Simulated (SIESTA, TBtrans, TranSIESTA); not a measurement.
# 3 layers of LiF(001) between Ag(100) leads (relaxed at zero bias, lead layers held): electron transport, part 3 of 3

A study of how the conductance of 3 layers of LiF(001) between Ag(100) leads (relaxed at zero bias, lead layers held) changes with the level of theory. The current runs along the third cell vector; the first and last atoms are layers of the leads.

SIESTA 5.4.2, TranSIESTA 5.4.2 and TBtrans 5.4.2; PBE, numerical atomic orbitals (DZP), PseudoDojo norm-conserving files converted to PSML; other levels are named step by step (the session's first sound run).

So far, transmission at the Fermi level: step 6 (T(E) at 0 V) 6.0e-5. Also open channels of the lead: step 6 0.904.

### Step 8. T(E) at 0 V (run 2)

This step: PBE, numerical atomic orbitals (SZP), PseudoDojo norm-conserving files converted to PSML; Hamiltonian of the periodic cell between leads' self-energies (TBtrans 5.4.2).

File TBT.fdf:

```
TS.Voltage 0 eV
TBT.HS DEV.TSHS
%block TBT.k
  18 0 0 0.0
  0 18 0 0.0
  0 0 1 0.0
%endblock TBT.k
%block TBT.Contour.line
  from -0.62 eV to 0.62 eV
  delta 0.04 eV
  method mid-rule
%endblock TBT.Contour.line
TBT.T.Bulk true
TBT.DOS.Gf true
TBT.T.Eig 0
TBT.Elecs.Eta 0.0001 eV
%include DEV.fdf
```

Launch:

```console
> OMP_NUM_THREADS=1 mpirun -n 4 tbtrans TBT.fdf > szp.tbt0.out
```

Output:

```text
[set-up: chosen lines alone; mixer, timer, moment and ruler lines and repeats of a warning are left out throughout]
                           *  WELCOME TO TBtrans  *
reinit: Reading from file TBT.fdf
reinit: System Label: DEV
tbt: Number of transport k-points = 164
tbt: Electronic temperature (reference)             =  300.0000 K
tbt: No applied bias
tbt:           >> Electrodes <<
tbt: >> Left
tbt:   Chemical shift                               =    0.000000 eV
tbt:   Electronic temperature                       =  300.000000 K
[...]
tbt:   Chemical shift                               =    0.000000 eV
tbt:   Electronic temperature                       =  300.000000 K
tbt:   Electrode self-energy imaginary Eta          =  0.1000E-03 eV
ts:              >> TBtrans contour <<
 Left principal cell is perfect!
 Right principal cell is perfect!
Region (11): [A]-device
  [ 5 -- 15 ]
  [ 1 -- 4 ]
  [ 16 -- 19 ]
  [ 12 -- 15 ]
Region (3): [TRI] device region
tbt: [memory] sum of electrode and sparse: 3.872 MB
tbt: Estimated file size of DEV.TBT.nc: 4.160 MB
[...]
Currents (ensure entire Fermi function window):
Left -> Right, V [V] / I [A]:  0.00000     V /  0.00000     A
Left -> Right, V [V] / P [W]:  0.00000     V /  0.00000     W
```

The job ended after 22 s (4 MPI ranks of Arm Neoverse V2, shared host; peak memory 0.19 GiB).

One spin. The transmission by energy, zero at the Fermi level:

```csv
energy (eV),transmission
-0.600,6.3e-5
-0.520,6.4e-5
-0.400,6.5e-5
-0.320,6.6e-5
-0.240,6.7e-5
-0.120,6.9e-5
-0.040,6.9e-5
0.000,6.9e-5
0.040,7.0e-5
0.120,7.2e-5
0.240,7.7e-5
0.320,8.1e-5
0.400,8.5e-5
0.520,8.3e-5
0.600,8.9e-5
```

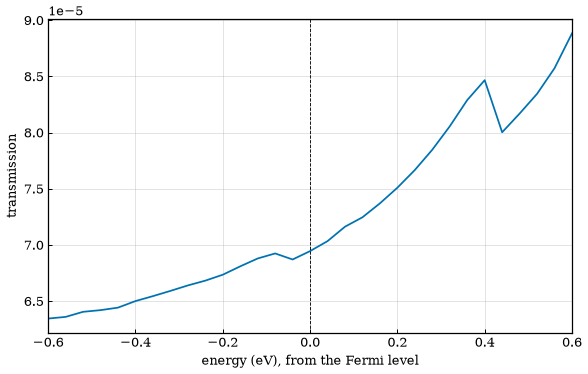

Transmission, plotted against energy.

The conductance is 7.0e-5 G0, 15 % over that of the case periodic cell. Per area that is a resistance of 15.9 Ω µm².

### Step 9. Self-consistent junction, 0 V, case functional LDA, periodic cell

This step: LDA, numerical atomic orbitals (DZP), PseudoDojo norm-conserving files converted to PSML; periodic run of the junction (SIESTA 5.4.2).

Changed here: functional LDA, periodic cell. The functional moves the levels of the channel against the Fermi level. The electrode was run again at this level first.

File DEV.fdf:

```
SystemLabel DEV
NumberOfAtoms 19
NumberOfSpecies 3
%block ChemicalSpeciesLabel
  1 47 Ag
  2 9 F
  3 3 Li
%endblock ChemicalSpeciesLabel
LatticeConstant 1.0 Ang
%block LatticeVectors
  2.934493 0.000000 0.000000
  0.000000 2.934493 0.000000
  0.000000 0.000000 34.400000
%endblock LatticeVectors
AtomicCoordinatesFormat Ang
%block AtomicCoordinatesAndAtomicSpecies
  0.000000 0.000000 1.037500 1
  1.467247 1.467247 3.112500 1
  0.000000 0.000000 5.187500 1
  1.467247 1.467247 7.262500 1
  0.000000 0.000000 9.366077 1
  1.467247 1.467247 11.380428 1
  1.467247 1.467247 14.134349 2
  -0.000000 -0.000000 14.139501 3
  0.000000 0.000000 16.162183 2
  1.467247 1.467247 16.162270 3
  1.467247 1.467247 18.191586 2
  0.000000 0.000000 18.185636 3
  1.467247 1.467247 20.944705 1
  0.000000 0.000000 22.959922 1
  1.467247 1.467247 25.064441 1
  0.000000 0.000000 27.137500 1
  1.467247 1.467247 29.212500 1
  0.000000 0.000000 31.287500 1
  1.467247 1.467247 33.362500 1
%endblock AtomicCoordinatesAndAtomicSpecies
XC.Functional LDA
XC.Authors PW92
PAO.BasisSize DZP
PAO.EnergyShift 0.01 Ry
PAO.SplitNorm 0.15
Mesh.Cutoff 300 Ry
ElectronicTemperature 300 K
Spin non-polarized
MaxSCFIterations 200
SCF.MustConverge true
SCF.DM.Tolerance 0.0001
SCF.H.Tolerance 0.001 eV
SCF.Mixer.Method Pulay
SCF.Mixer.Weight 0.05
SCF.Mixer.History 10
WriteMullikenPop 1
PAO.Polarization.NonPerturbative true
%block kgrid.MonkhorstPack
  10 0 0 0.0
  0 10 0 0.0
  0 0 2 0.0
%endblock kgrid.MonkhorstPack
%block TS.Elecs
  Left
  Right
%endblock TS.Elecs
%block TS.Elec.Left
  HS ELEC.TSHS
  DM-init bulk
  chemical-potential Left
  semi-inf-direction -A3
  electrode-position 1
  bulk true
  Eta 0.0001 eV
  Out-of-core true
  tbt.Out-of-core false
%endblock TS.Elec.Left
%block TS.Elec.Right
  HS ELEC.TSHS
  DM-init bulk
  chemical-potential Right
  semi-inf-direction +A3
  electrode-position end -1
  bulk true
  Eta 0.0001 eV
  Out-of-core true
  tbt.Out-of-core false
%endblock TS.Elec.Right
%block TS.ChemPots
  Left
  Right
%endblock TS.ChemPots
%block TS.ChemPot.Left
  mu V/2
  contour.eq
    begin
      C-Left
      T-Left
    end
%endblock TS.ChemPot.Left
%block TS.Contour.C-Left
  part circle
  from -110.0 eV + V/2 to -10 kT + V/2
  points 40
  method g-legendre
%endblock TS.Contour.C-Left
%block TS.Contour.T-Left
  part tail
  from prev to inf
  points 10
  method g-fermi
%endblock TS.Contour.T-Left
%block TS.ChemPot.Right
  mu -V/2
  contour.eq
    begin
      C-Right
      T-Right
    end
%endblock TS.ChemPot.Right
%block TS.Contour.C-Right
  part circle
  from -110.0 eV - V/2 to -10 kT - V/2
  points 40
  method g-legendre
%endblock TS.Contour.C-Right
%block TS.Contour.T-Right
  part tail
  from prev to inf
  points 10
  method g-fermi
%endblock TS.Contour.T-Right
TS.Elecs.Neglect.Principal true
TS.Contours.Eq.Pole 2.5 eV
%block TS.Contours.nEq
  neq
%endblock TS.Contours.nEq
%block TS.Contour.nEq.neq
  part line
  from -|V|/2 - 5 kT to |V|/2 + 5 kT
  delta 0.02 eV
  method mid-rule
%endblock TS.Contour.nEq.neq
Diag.ParallelOverK true
SaveElectrostaticPotential true
DM.UseSaveDM true
SolutionMethod diagon
TS.HS.Save true
```

Launch:

```console
> OMP_NUM_THREADS=1 mpirun -n 4 siesta DEV.fdf > lda.scf0.out
```

Output:

```text
[...]
initatomlists: Number of atoms, orbitals, and projectors:     19   304   297
siesta: k-grid: Number of k-points = 116
Attempting to read DM from file... Failed...
InitMesh: MESH = 32 x 32 x 360 = 368640
[...]
iscf     Eharris(eV)        E_KS(eV)     FreeEng(eV)     dDmax    Ef(eV) dHmax(eV)
[...]
scf:   25   -57405.419861   -57405.419860   -57405.430317  0.000024 -3.618629  0.001150
   scf:   26   -57405.419860   -57405.419860   -57405.430317  0.000057 -3.618734  0.001249
   scf:   27   -57405.419860   -57405.419860   -57405.430317  0.000013 -3.618759  0.001258
   scf:   28   -57405.419862   -57405.419861   -57405.430317  0.000041 -3.618770  0.000636
[...]
SCF Convergence by DM+H criterion
max |DM_out - DM_in|         :     0.0000405697
max |H_out - H_in|      (eV) :     0.0006358258
SCF cycle converged after 28 iterations
siesta:         Total =  -57405.419861
siesta:         Fermi =      -3.618770
Job completed
```

Wall time 93 s (4 MPI ranks); peak memory 1 GiB.

The potential energy less E_F, planar mean oscillates, so the rows of the table below give means over windows of 2.1 Å about each position, cut where the curve ends. Its first 14 maxima inside the range that stand out by 2 % of the span (Å: eV): 2.1: -0.0336, 4.1: -0.101, 6.2: -0.0540, 8.2: -0.0206, 10.4: -0.498, 13.0: 2.90, 15.1: 2.14, 17.2: 2.16, 19.4: 2.93, 21.9: -0.563, 24.0: 0.159, 26.1: -0.0682, 28.2: -0.0696, 30.3: -0.0543. Its first 14 minima: 1.1: -23.3, 3.1: -23.1, 5.2: -23.3, 7.3: -23.3, 9.4: -23.4, 11.4: -23.3, 14.1: -11.2, 16.1: -11.1, 18.2: -11.1, 20.9: -23.3, 22.9: -23.3, 25.0: -23.3, 27.0: -22.6, 29.2: -23.3.

Electrostatic, planar mean. The potential energy less E_F, planar mean by z; means over each step:

```csv
z (Å),"potential energy less E_F, planar mean (eV)"
1.05,-9.63
3.15,-9.64
5.25,-9.68
7.35,-9.60
9.45,-9.74
11.55,-9.30
13.65,-2.14
15.75,-2.60
17.85,-2.58
19.95,-4.07
22.05,-10.6
24.15,-9.57
26.25,-9.93
28.35,-9.88
30.45,-9.89
32.55,-9.87
```

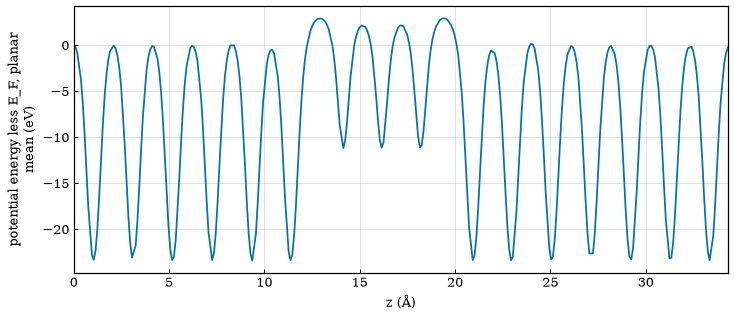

Potential energy less E_F, planar mean, plotted against z.

Counted from each run's Fermi level, the end layer's on-site energies lie 0.0079 eV from those of the bulk electrode, a small step on average. The largest force on an atom between the electrode layers is 0.38 eV/Å.

### Step 10. T(E) at 0 V (run 3)

This step: LDA, numerical atomic orbitals (DZP), PseudoDojo norm-conserving files converted to PSML; Hamiltonian of the periodic cell between leads' self-energies (TBtrans 5.4.2).

TBT.fdf is that of step 8.

Launch:

```console
> OMP_NUM_THREADS=1 mpirun -n 4 tbtrans TBT.fdf > lda.tbt0.out
```

Output:

```text
[set-up: chosen lines alone; mixer, timer, moment and ruler lines and repeats of a warning are left out throughout]
                           *  WELCOME TO TBtrans  *
reinit: Reading from file TBT.fdf
reinit: System Label: DEV
tbt: Number of transport k-points = 164
tbt: Electronic temperature (reference)             =  300.0000 K
tbt: No applied bias
tbt:           >> Electrodes <<
tbt: >> Left
tbt:   Chemical shift                               =    0.000000 eV
tbt:   Electronic temperature                       =  300.000000 K
[...]
tbt:   Chemical shift                               =    0.000000 eV
tbt:   Electronic temperature                       =  300.000000 K
tbt:   Electrode self-energy imaginary Eta          =  0.1000E-03 eV
ts:              >> TBtrans contour <<
 Left principal cell is perfect!
 Right principal cell is perfect!
Region (11): [A]-device
  [ 5 -- 15 ]
  [ 1 -- 4 ]
  [ 16 -- 19 ]
  [ 12 -- 15 ]
Region (3): [TRI] device region
tbt: [memory] sum of electrode and sparse: 5.837 MB
tbt: Estimated file size of DEV.TBT.nc: 5.964 MB
[...]
Currents (ensure entire Fermi function window):
Left -> Right, V [V] / I [A]:  0.00000     V /  0.00000     A
Left -> Right, V [V] / P [W]:  0.00000     V /  0.00000     W
```

The job ended after 57 s (4 MPI ranks; peak memory 0.2 GiB).

One spin. The transmission by energy, zero at the Fermi level:

```csv
energy (eV),transmission
-0.600,3.0e-4
-0.480,2.6e-4
-0.320,1.9e-4
-0.200,1.4e-4
-0.080,1.1e-4
0.000,9.4e-5
0.080,8.2e-5
0.200,7.2e-5
0.320,7.1e-5
0.440,2.6e-4
0.480,6.9e-5
0.600,5.5e-5
```

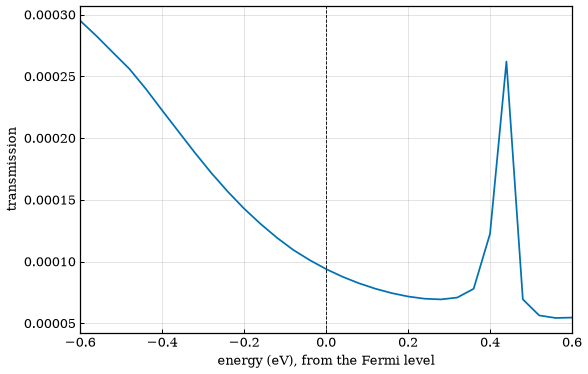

Transmission, plotted against energy.

The conductance is 9.5e-5 G0, 1.6 times that of the case periodic cell. The thermopower is positive, since T(E) falls through the Fermi level. The layers next to the electrodes carry up to 14 times the density of states of their neighbours, as a mean over the energy window, which a clean join to the bulk electrodes would not give, so these densities of states aren't the junction's own. In two junctions of this kind that were run again with their own Hamiltonian in the electrode layers, the excess vanished and the conductance moved by 4 and 5 % (one of them with a smaller broadening too); single k-points can move more. Per area that is a resistance of 11.7 Ω µm².

### Step 11. The junction at zero bias

This step: PBE, numerical atomic orbitals (DZP), PseudoDojo norm-conserving files converted to PSML; periodic run of the junction (SIESTA 5.4.2).

 The transverse mesh named in this case acts in the transmission step alone.

Changes to DEV.fdf since step 9:

```diff
@@ -36,4 +36,4 @@
 %endblock AtomicCoordinatesAndAtomicSpecies
-XC.Functional LDA
-XC.Authors PW92
+XC.Functional GGA
+XC.Authors PBE
 PAO.BasisSize DZP
```

Launch:

```console
> OMP_NUM_THREADS=1 mpirun -n 4 siesta DEV.fdf > dense.scf0.out
```

Output:

```text
[...]
initatomlists: Number of atoms, orbitals, and projectors:     19   304   297
siesta: k-grid: Number of k-points = 116
Attempting to read DM from file... Failed...
InitMesh: MESH = 32 x 32 x 360 = 368640
[...]
iscf     Eharris(eV)        E_KS(eV)     FreeEng(eV)     dDmax    Ef(eV) dHmax(eV)
[...]
scf:   23   -57431.450991   -57431.450989   -57431.460900  0.000117 -3.164079  0.005455
   scf:   24   -57431.450991   -57431.450990   -57431.460900  0.000081 -3.164186  0.001253
   scf:   25   -57431.450991   -57431.450991   -57431.460900  0.000055 -3.164242  0.001112
   scf:   26   -57431.450991   -57431.450991   -57431.460901  0.000043 -3.164234  0.000945
[...]
SCF Convergence by DM+H criterion
max |DM_out - DM_in|         :     0.0000426603
max |H_out - H_in|      (eV) :     0.0009449164
SCF cycle converged after 26 iterations
siesta:         Total =  -57431.450991
siesta:         Fermi =      -3.164234
Job completed
```

Wall time 89 s (4 MPI ranks); peak memory 1 GiB.

The potential energy less E_F, planar mean oscillates, so the rows of the table below give means over windows of 2.1 Å about each position, cut where the curve ends. Its first 14 maxima inside the range that stand out by 2 % of the span (Å: eV): 2.1: -0.540, 4.1: -0.609, 6.2: -0.563, 8.2: -0.527, 10.4: -1.00, 13.0: 2.35, 15.1: 1.60, 17.2: 1.62, 19.4: 2.38, 21.9: -1.07, 24.0: -0.349, 26.1: -0.577, 28.2: -0.578, 30.3: -0.560. Its first 14 minima: 1.1: -23.9, 3.1: -23.6, 5.2: -23.9, 7.3: -23.9, 9.4: -24.0, 11.4: -23.9, 14.1: -11.5, 16.1: -11.5, 18.2: -11.4, 20.9: -23.9, 22.9: -23.9, 25.0: -23.8, 27.0: -23.2, 29.2: -23.8.

Electrostatic, planar mean. Table of potential energy less E_F, planar mean by z; means over each step:

```csv
z (Å),"potential energy less E_F, planar mean (eV)"
1.05,-10.1
3.15,-10.1
5.25,-10.2
7.35,-10.1
9.45,-10.2
11.55,-9.80
13.65,-2.61
15.75,-3.07
17.85,-3.04
19.95,-4.58
22.05,-11.1
24.15,-10.1
26.25,-10.4
28.35,-10.4
30.45,-10.4
32.55,-10.4
```

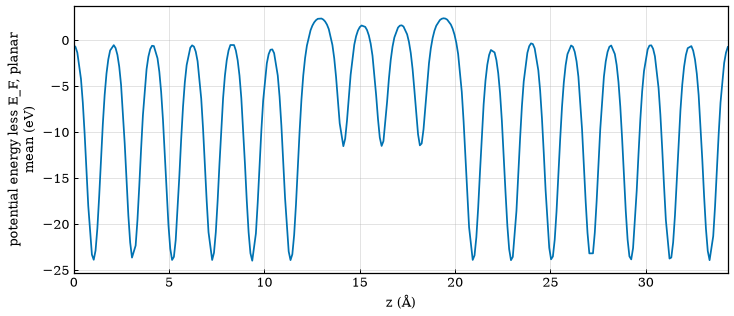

Potential energy less E_F, planar mean, plotted against z.

Counted from each run's Fermi level, the end layer's on-site energies lie 0.0078 eV from those of the bulk electrode, a small step on average.

### Step 12. T(E) at 0 V (run 4)

This step: PBE, numerical atomic orbitals (DZP), PseudoDojo norm-conserving files converted to PSML; Hamiltonian of the periodic cell between leads' self-energies (TBtrans 5.4.2).

Changes to TBT.fdf since step 10:

```diff
@@ -3,4 +3,4 @@
 %block TBT.k
-  18 0 0 0.0
-  0 18 0 0.0
+  36 0 0 0.0
+  0 36 0 0.0
   0 0 1 0.0
```

Launch:

```console
> OMP_NUM_THREADS=1 mpirun -n 4 tbtrans TBT.fdf > dense.tbt0.out
```

Output:

```text
[set-up: chosen lines alone; mixer, timer, moment and ruler lines and repeats of a warning are left out throughout]
                           *  WELCOME TO TBtrans  *
reinit: Reading from file TBT.fdf
reinit: System Label: DEV
tbt: Number of transport k-points = 650
tbt: Electronic temperature (reference)             =  300.0000 K
tbt: No applied bias
tbt:           >> Electrodes <<
tbt: >> Left
tbt:   Chemical shift                               =    0.000000 eV
tbt:   Electronic temperature                       =  300.000000 K
[...]
tbt:   Chemical shift                               =    0.000000 eV
tbt:   Electronic temperature                       =  300.000000 K
tbt:   Electrode self-energy imaginary Eta          =  0.1000E-03 eV
ts:              >> TBtrans contour <<
 Left principal cell is perfect!
 Right principal cell is perfect!
Region (11): [A]-device
  [ 5 -- 15 ]
  [ 1 -- 4 ]
  [ 16 -- 19 ]
  [ 12 -- 15 ]
Region (3): [TRI] device region
tbt: [memory] sum of electrode and sparse: 6.079 MB
tbt: Estimated file size of DEV.TBT.nc: 23.623 MB
[...]
Currents (ensure entire Fermi function window):
Left -> Right, V [V] / I [A]:  0.00000     V /  0.00000     A
Left -> Right, V [V] / P [W]:  0.00000     V /  0.00000     W
```

The job ended after 3.8 min (4 MPI ranks; peak memory 0.21 GiB).

One spin. Transmission against energy, zero at the Fermi level:

```csv
energy (eV),transmission
-0.600,8.4e-5
-0.520,8.2e-5
-0.440,7.9e-5
-0.400,7.7e-5
-0.320,7.4e-5
-0.240,7.1e-5
-0.160,6.8e-5
-0.120,6.7e-5
-0.040,6.5e-5
0.000,6.4e-5
0.040,6.3e-5
0.120,6.2e-5
0.160,6.2e-5
0.200,9.3e-5
0.240,6.2e-5
0.320,6.6e-5
0.400,7.3e-5
0.440,7.8e-5
0.520,1.4e-4
0.600,6.8e-5
```

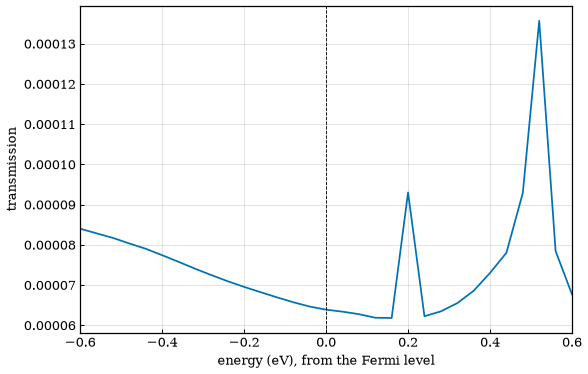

Transmission, plotted against energy.

The conductance is 6.4e-5 G0, 5.7 % over that of the case periodic cell. The thermopower is positive, since T(E) falls through the Fermi level. The layers next to the electrodes carry up to 36 times the density of states of their neighbours, as a mean over the energy window, which a clean join to the bulk electrodes would not give, so these densities of states aren't the junction's own. In two junctions of this kind that were run again with their own Hamiltonian in the electrode layers, the excess vanished and the conductance moved by 4 and 5 % (one of them with a smaller broadening too); single k-points can move more. By hand: Mott's formula S = −(π²k²T/3e) d ln T/dE has the factor 7.33 µV/K × eV at 300 K; T(−0.05 eV) = 6.49e-5 and T(+0.05 eV) = 6.32e-5 give a slope of -0.264 per eV and S ≈ 1.94 µV/K, against 1.88 from the full integral. Per area that is a resistance of 17.3 Ω µm².

### Step 13. The ladder of levels

This step: transmission of one junction over levels of basis, functional and code, with cost (SIESTA post-processed).

The levels are set side by side. They share one geometry, unless a row names other leads, so they differ by the settings that each row names.

Times from shared hosts. Ladder, by row:

```csv
level,program,"T at E_F, sum over listed spins",conductance (G0),r.m.s. of T(E) from the first row,"core-minutes, all zero-bias steps"
periodic cell,TBtrans,6.05e-5,6.06e-5,0,10.66
"basis SZP, periodic cell",TBtrans,6.95e-5,6.97e-5,2.02e-5,4.83
"functional LDA, periodic cell",TBtrans,9.39e-5,9.47e-5,9.89e-5,10.88
"periodic cell, transverse k mesh 36×36",TBtrans,6.39e-5,6.41e-5,2.00e-5,22.05
```

1e-10 stands for smaller values and for energies where a level's lead has no channel. The transmission by energy, zero at the Fermi level:

```csv
energy (eV),periodic cell,"basis SZP, periodic cell","functional LDA, periodic cell","periodic cell, transverse k mesh …"
-0.600,8.9e-5,6.3e-5,3.0e-4,8.4e-5
-0.400,8.1e-5,6.5e-5,2.2e-4,7.7e-5
-0.200,6.9e-5,6.7e-5,1.4e-4,7.0e-5
0.000,6.0e-5,6.9e-5,9.4e-5,6.4e-5
0.200,5.6e-5,7.5e-5,7.2e-5,9.3e-5
0.400,5.2e-5,8.5e-5,1.2e-4,7.3e-5
0.600,5.5e-5,8.9e-5,5.5e-5,6.8e-5
```

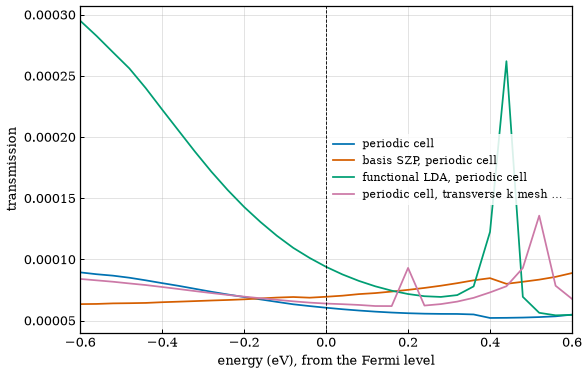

Transmission against energy.

### Step 14. Results

```
conductance, periodic cell                                                           : 6.1e-5 G₀
conductance, basis SZP, periodic cell                                                : 7.0e-5 G₀
conductance, functional LDA, periodic cell                                           : 9.5e-5 G₀
conductance, periodic cell, transverse k mesh 36×36                                  : 6.4e-5 G₀
largest force component left on a free atom in the relaxation shown, at its settings : 0.0706 eV/Å
```

**Reading.** The conductance is 6.1e-5 G0 by periodic cell and spans 6.1e-5 (periodic cell) to 9.5e-5 G0 (functional LDA, periodic cell) over the 4 levels of the ladder counted here; side tests aren't counted. So the choice matters moderately. In the case periodic cell the junction passes 0.0067 % of what the lead's channels allow, which is tunnelling. Among rungs that give a conductance the cost spans 4.8 to 22 core-minutes on shared hosts, where costs within about 30 % count as alike and the number of cycles enters too; among the ladder's rungs the cheapest within 10 % of the conductance by periodic cell is periodic cell, a match at the Fermi level that need not hold over the whole curve. T(E) is not on one transverse mesh throughout (18×18 and 36×36), so differences between cases hold the meshes' errors too. The join to the bulk electrodes is poor in 3 of the transmission runs shown, as the density of states beside them shows, so differences of a few per cent between cases aren't significant. The barrier is strained to the lead's lattice, with one termination and registry; semilocal functionals give it too small a gap. Of the session's 16 records, 4 are not shown: repeated electrode runs and relaxations, cycles of the same form as earlier ones, some side tests of settings, or summaries that rest on unsound runs.

[Logs are printed without paths, hosts, clocks, repeated set-up lines and the standing remarks that a program may print on its own settings, such as how far it seeks lower states.]

[Hosts, paths, dates, database ids (printed as entryN), source tags and the programs' standing remarks are cut or masked in the printed files.]

[The hand estimate by Mott's formula is printed only where it lies within 25 % of the full integral.]
